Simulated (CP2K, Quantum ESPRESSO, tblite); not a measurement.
## tblite on fluorite-type ZrO2, displaced supercell (96 atoms): settings against a plane-wave reference

How near does tblite come to plane waves for fluorite-type ZrO2, displaced supercell (96 atoms)?

Method: the method is named at each step, in tblite 0.8.0.

### 1. Set-up

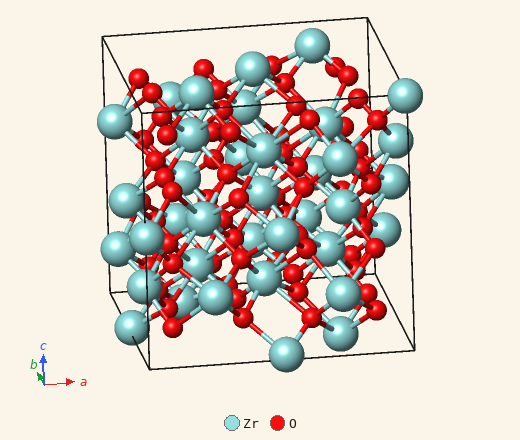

The cell as given, slightly off an axis (zirconium light teal, oxygen red). Some periodic images of atoms are drawn too.

The cell holds 96 atoms: 32 Zr and 64 O. Its edges and angles: a = 10.140 Å, b = 10.140 Å, c = 10.140 Å, α = 90.0°, β = 90.0°, γ = 90.0°. It derives from ZrO2 (fluorite-type), repeated 2×2×2. Fluorite-type ZrO2 (a = 5.07 Å), 2 x 2 x 2 conventional cells; every coordinate displaced by a Gaussian of 0.09 Å. Then every atom was moved at random, 0.05 Å r.m.s. a Cartesian component.

The yardstick, on the same geometry:

| Item | Value |
| --- | --- |
| method | Kohn-Sham DFT, PBE, SSSP efficiency 1.3.0 pseudopotentials, plane waves (Quantum ESPRESSO 7.5); sssp-pbe-1.3.0-efficiency, cutoffs 60/480 Ry, Γ point |
| r.m.s. force component | 2.088 eV/Å |
| longest force | 10.4 eV/Å |
| pressure | 17.37 GPa |
| gap (highest filled to lowest empty level) | 2.059 eV |
| time | 30 min on 1 thread of Arm Neoverse N1, shared host |
| CPU time | 30 min |

### 2. GFN1-xTB

Method: GFN1-xTB tight binding, diagonalisation.

run.py reads:

```python
import numpy as np
from ase.io import read
from tblite.ase import TBLite

atoms = read("structure.xyz")
atoms.calc = TBLite(method="GFN1-xTB", electronic_temperature=580, accuracy=1.0, max_iterations=250, mixer_damping=0.4, verbosity=1)
energy = atoms.get_potential_energy()
forces = atoms.get_forces()
print(f"energy {energy:.6f} eV")
print("forces (eV/A)")
for i, (a, f) in enumerate(zip(atoms, forces)):
    print(f"{i:4d} {a.symbol:2s} {f[0]:10.5f} {f[1]:10.5f} {f[2]:10.5f}")
stress = -atoms.get_stress(voigt=False) * 160.21766
print("stress (GPa, compression positive)")
for row in stress:
    print(" ".join(f"{x:10.4f}" for x in row))
print("charges (e)")
print(np.array2string(atoms.get_charges(), precision=4, suppress_small=True, max_line_width=110, threshold=100000))
```

structure.xyz reads:

```xyz
96
Lattice="10.14000 0.00000 0.00000 0.00000 10.14000 0.00000 0.00000 0.00000 10.14000" Properties=species:S:1:pos:R:3 pbc="T T T"
Zr 10.09001 0.05922 10.06588
O 1.10252 1.17147 1.22065
O 3.88575 3.69218 3.77745
Zr 0.24427 2.41160 2.53814
O 1.38198 3.75910 3.75535
O 3.80676 1.22197 1.38827
Zr 2.60699 10.13970 2.65840
O 3.81629 1.31607 3.70222
O 1.31222 3.86344 1.16103
Zr 2.48278 2.61257 9.97776
O 3.91810 3.79419 1.36870
O 1.19520 1.27581 3.71874
Zr 0.07869 0.17988 5.15619
O 1.26314 1.32357 6.53949
O 3.61927 3.67119 8.89501
Zr 9.99895 2.39304 7.59770
O 1.29609 3.80574 8.77637
O 3.76995 1.16438 6.14403
Zr 2.50215 9.99774 7.51242
O 3.54657 1.24773 8.74727
O 1.33219 3.84205 6.34034
Zr 2.60639 2.65090 4.97377
O 3.74125 3.92621 6.28051
O 1.11550 1.17563 8.83863
Zr 0.08639 4.99953 0.15342
O 1.26497 6.08958 1.20595
O 3.66308 8.92624 3.79885
Zr 0.01065 7.58401 2.49921
O 1.12047 8.99195 3.84397
O 3.95663 6.29268 1.13416
Zr 2.63366 5.13104 2.38604
O 3.83718 6.21420 3.77441
O 1.30512 8.73348 1.36211
Zr 2.37246 7.64485 0.20909
O 3.74105 8.89826 1.26638
O 1.28819 6.31702 3.88210
Zr 0.03316 5.12476 5.14422
O 1.34609 6.26622 6.28285
O 3.66946 8.96548 8.93233
Zr 0.05415 7.83569 7.46152
O 1.17259 8.91742 8.75711
O 3.58408 6.38830 6.13876
Zr 2.58682 5.09941 7.56403
O 3.78719 6.30343 8.89653
O 1.29995 8.94794 6.30738
Zr 2.56218 7.50522 5.13713
O 3.89204 8.75599 6.50167
O 1.31567 6.36447 8.93973
Zr 5.26702 0.14358 0.16305
O 6.41659 1.21315 1.20788
O 8.83133 3.76853 3.83109
Zr 4.83455 2.47771 2.50661
O 6.35474 3.71864 3.69633
O 8.92939 1.40682 1.26162
Zr 7.49660 0.02829 2.42478
O 8.92513 1.23455 3.77096
[... 36 atom lines left out ...]
O 6.45198 8.75751 6.13176
Zr 7.55937 7.48423 4.98675
O 8.92229 8.77181 6.31134
O 6.39347 6.43758 8.93334
```

Run with:

```bash
$ OMP_NUM_THREADS=1 python run.py > output.txt
```

The log of the run:

```text
------------------------------------------------------------
  cycle        total energy    energy error   density error
------------------------------------------------------------
      1     -231.3441099023  -2.3153497E+02   1.4202235E+00
      2      590.1620826404   8.2150619E+02   4.1036730E+00
      3     -296.3055467938  -8.8646763E+02   9.9223441E-01
      4     -325.7197335032  -2.9414187E+01   5.2496543E-01
      5     -346.4513189628  -2.0731585E+01   1.7984890E-01
      6     -346.8513961670  -4.0007720E-01   1.4969902E-01
      7     -347.7103379032  -8.5894174E-01   8.3486805E-02
      8     -348.1897475611  -4.7940966E-01   1.5044797E-02
      9     -348.1784990185   1.1248543E-02   1.8184571E-02
     10     -348.1963653357  -1.7866317E-02   7.0889618E-03
     11     -348.1985942121  -2.2288764E-03   6.1354535E-03
     12     -348.1998578880  -1.2636759E-03   3.3133548E-03
     13     -348.2004102255  -5.5233753E-04   4.7346964E-04
     14     -348.2004271580  -1.6932469E-05   1.1022738E-04
     15     -348.2004280161  -8.5817061E-07   3.8199662E-05
     16     -348.2004280388  -2.2702011E-08   2.2208999E-05
     17     -348.2004280519  -1.3068529E-08   1.5115903E-05
------------------------------------------------------------
energy -9475.016262 eV
forces (eV/A)
   0 Zr    0.13137    0.10698    1.04827
   1 O     1.05154    0.03730   -0.11622
   2 O    -0.37005    0.40988    0.92262
   3 Zr   -1.16315    0.10772   -0.65808
   4 O    -0.10627   -0.19899   -0.47173
   5 O    -0.02566    0.06473   -1.71905
   6 Zr    0.27493   -1.01022    0.16931
   7 O    -0.91600   -0.85316    0.87296
   8 O     0.55648   -2.19602    0.48619
   9 Zr   -1.09214   -1.34635   -0.64344
  10 O    -1.30101    0.59549   -1.07969
  11 O     1.33885   -0.15834    1.51691
  12 Zr    0.05678   -0.74729   -1.09364
  13 O    -0.66886    0.05019   -1.54839
  14 O     2.62597    1.54801   -0.37482
  15 Zr    1.88251    0.60392   -0.85560
  16 O    -0.94467   -0.25496    0.61532
  17 O    -0.06882    0.63634    0.25444
  18 Zr    1.66361    0.06935    0.76672
  19 O     1.25676    0.85795    0.20064
  20 O    -0.40745   -0.14554   -0.68813
  21 Zr   -0.07609    0.39246    0.24616
  22 O     1.45799   -0.90376    0.60505
  23 O     2.31367    1.10971    1.16250
[...]
88 O    -0.83681    0.43279   -0.96267
  89 O    -2.19361    0.62383    2.12513
  90 Zr    0.15959   -0.47992    0.53171
  91 O     0.67530   -0.54941   -1.61408
  92 O     0.23783    0.90595    0.58783
  93 Zr   -0.81990    1.34894    0.65453
  94 O     0.69958   -0.35980   -0.65527
  95 O    -1.51619   -1.28895   -0.70191
stress (GPa, compression positive)
   26.1799     0.2704     0.7230
    0.2704    25.7867    -0.5933
    0.7230    -0.5933    26.2433
charges (e)
[ 0.92   -0.4526 -0.4395  0.9115 -0.4798 -0.4623  0.9115 -0.4484 -0.4625  0.9057 -0.4521 -0.4402  0.9221
 -0.4574 -0.4587  0.9068 -0.4532 -0.4747  0.9116 -0.4677 -0.4787  0.9219 -0.4449 -0.4306  0.9243 -0.4369
 -0.4608  0.9098 -0.4822 -0.4538  0.9392 -0.4612 -0.4296  0.8915 -0.4743 -0.4705  0.9052 -0.4392 -0.4614
  0.8858 -0.4442 -0.4359  0.9375 -0.4525 -0.4394  0.9115 -0.4599 -0.4956  0.8908 -0.4388 -0.454   0.9031
 -0.4372 -0.4487  0.9167 -0.4392 -0.4666  0.9041 -0.4518 -0.4494  0.8972 -0.4672 -0.4564  0.9115 -0.4801
 -0.4542  0.9056 -0.4176 -0.4665  0.8727 -0.4451 -0.4664  0.9296 -0.4433 -0.4626  0.9241 -0.4514 -0.4485
  0.8983 -0.4528 -0.4624  0.8989 -0.4738 -0.4283  0.9141 -0.4815 -0.4554  0.8993 -0.4551 -0.4542  0.9252
 -0.4592 -0.4467  0.9169 -0.4522 -0.4569]
```

Banners, paths, timers and routine set-up lines are dropped from the logs unmarked, and long logs keep their key lines alone; longer cuts are marked.

Compared with the plane-wave run:

| Item | Value |
| --- | --- |
| r.m.s. force component | 1.052 eV/Å |
| r.m.s. difference of force components | 1194 meV/Å |
| longest difference of force vectors | 5457 meV/Å |
| force difference over r.m.s. force | 57.2 % |
| slope of forces against the reference's | 0.4633 |
| correlation of force components | 0.9196 |
| pressure | 26.07 GPa |
| pressure difference | 8.699 GPa |

Length of the force difference by element (eV/Å):

```
element  atoms  mean  most
      O     64   1.3   3.3
     Zr     32   2.8   5.5
```

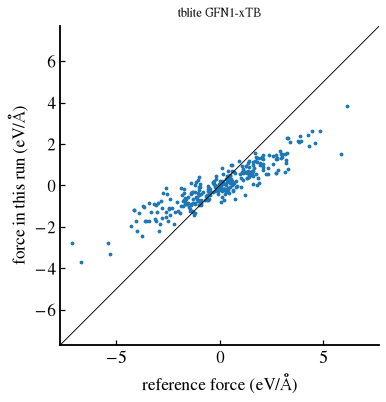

Force components against those of the reference; the line marks equality.

Local excerpt of 9 atoms (numbers count through the whole input) about Zr70, which bears the longest force; x, y, z are measured from there.

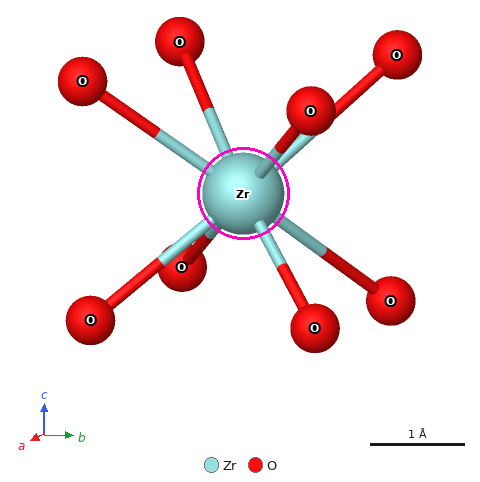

The atoms of the table, within 2.5 Å (arrows a, b, c point along x, y, z); some may hide others; the central atom is ringed.

| atom | x | y | z | distance (Å) | Mulliken charge (e) | Fx | Fy | Fz (eV/Å) |
| --- | --- | --- | --- | --- | --- | --- | --- | --- |
| Zr70 | 0.00 | 0.00 | 0.00 | 0.00 | 0.87 | -2.79 | -2.78 | -3.29 |
| O71 | 0.85 | 1.09 | 1.12 | 1.78 | -0.45 | 2.39 | 2.14 | 3.81 |
| O51 | 0.88 | 1.15 | -1.24 | 1.91 | -0.45 | 0.82 | -0.34 | -0.89 |
| O56 | 0.98 | -1.39 | -1.30 | 2.14 | -0.44 | -0.22 | 1.19 | 0.50 |
| O66 | 0.89 | -1.51 | 1.28 | 2.17 | -0.45 | -0.05 | 0.64 | -0.14 |
| O69 | -1.52 | 1.20 | 1.33 | 2.35 | -0.47 | -1.25 | 0.09 | -0.08 |
| O53 | -1.59 | 1.10 | -1.38 | 2.37 | -0.44 | -0.08 | 1.37 | 2.30 |
| O60 | -1.62 | -1.30 | -1.17 | 2.38 | -0.45 | 0.05 | -1.84 | -0.62 |
| O62 | -1.66 | -1.34 | 1.28 | 2.49 | -0.47 | -0.69 | -0.22 | 1.35 |

Atoms are counted from 1 here, from 0 in the log.

Forces lie 57 % from the reference's.

### 3. Outcome

```yaml
force_difference_from_the_reference: tblite GFN1-xTB, 57 %
```

What this shows: Tight binding differs by 57 % (tblite GFN1-xTB); it is another model, with fitted parameters of its own, and the xTB methods hold dispersion. Its pressure misses by +8.7 GPa. Periodic xTB results under one method name differ between programs and library versions. The reference's pressure holds the uncorrected Pulay stress of its 60 Ry basis, so small pressure differences, and their order, may be the reference's own error. The reference's pressure of 17 GPa belongs to a cell and atoms that aren't relaxed at this level. The electronic-structure runs sample only Γ, in a cell whose shortest periodic width is 10 Å.

[Also dropped from logs without a mark: logging warnings of Python, and SIESTA's first energy breakdown and zero terms.]

[Logs are printed without paths, hosts, clocks, repeated set-up lines and the standing remarks that a program may print on its own settings, such as how far it seeks lower states.]

[Hosts, paths, dates, database ids (printed as entryN), source tags and the programs' standing remarks are cut or masked in the printed files.]
